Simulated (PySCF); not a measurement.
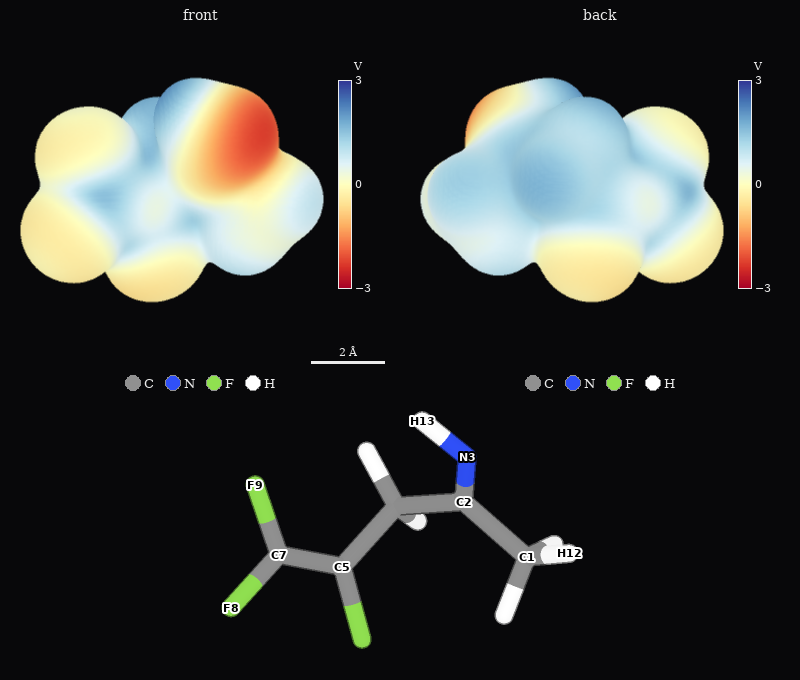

Figure 1: C$_{5}$H$_{6}$F$_{3}$N. The electrostatic potential painted on the density surface at 0.004 e/bohr³, seen from the front and from behind; the colour scale runs from red (negative) to blue (positive). The bare structure is drawn below in the same view.

Geometry: GFN2-xTB.

These are results of PBE0/pcSseg-1, SCF density, gas phase, non-relativistic in PySCF, not measurements.

```tsv
atom	x (Å)	y (Å)	z (Å)
C	-1.9982	0.4397	-0.3773
C	-0.9355	-0.0270	0.5582
N	-0.9538	0.3313	1.7563
C	0.1451	-0.9171	-0.0741
C	1.1929	-0.0484	-0.6827
F	0.8971	0.4699	-1.8911
C	2.3422	0.2910	-0.1099
F	3.2709	1.0850	-0.6203
F	2.7150	-0.1739	1.0802
H	-1.5491	0.9316	-1.2383
H	-2.5738	-0.4109	-0.7394
H	-2.6607	1.1301	0.1347
H	-0.1992	-0.0072	2.3479
H	-0.2982	-1.5361	-0.8550
H	0.6008	-1.5501	0.6888
```

> Which sites attract a positive test charge, and which a negative one?

A positive charge is drawn to the negative regions and a negative charge to the positive ones. The most negative region (about −2.2 V) lies over N3, the most positive (about +2.0 V) over H13. N3 is a likely acceptor of a hydrogen bond.

> What dipole moment does the calculation give?

Its dipole moment is 2.12 D.

Cost: the PBE0/pcSseg-1 NMR shielding run behind this (15 atoms in its input) took 54 s of wall time on one thread of Arm Neoverse N1, with a peak memory of 0.82 GiB. The host was shared, so the time is rough.
